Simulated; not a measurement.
# Density of states of liquid Be₁₃.₃F₅₈.₄La₁.₈Li₂₆.₅ at 1073 K

Liquid Be₁₃.₃F₅₈.₄La₁.₈Li₂₆.₅ at 1073 K. The cell, 113 atoms, is a snapshot of molecular dynamics with a machine-learned potential. A PBE calculation by the program (a plane-wave cutoff of 420 eV and the Γ point alone). The curves show what each element contributes.

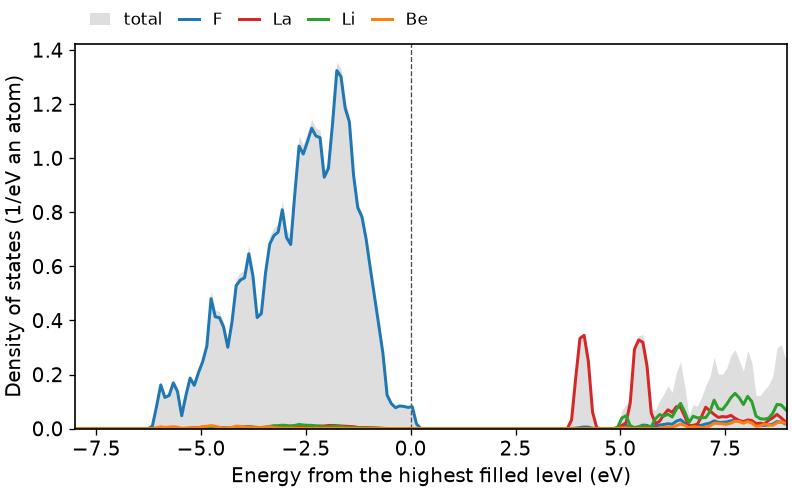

The gap between the highest filled and the lowest empty level is 4.0 eV. Only the Γ point was run; other k-points may narrow this a little. The uppermost 1.5 eV of filled states are almost all F p. The first empty states are La 4f, which PBE puts too low; in reality La 5d states lie below them. The coloured curves come from projections on atomic orbitals, which miss part of the empty states. PBE as a rule gives too small a gap. This cell is one sample of the disorder; single levels at the edges of the gap, and with them its width, differ from sample to sample.

The run (SCF and DOS, PBE, Li30La2Be15F66, 113 atoms, k-mesh 1×1×1, cutoff 420 eV) took 28 s on 4 threads of Arm Neoverse V1, shared host.
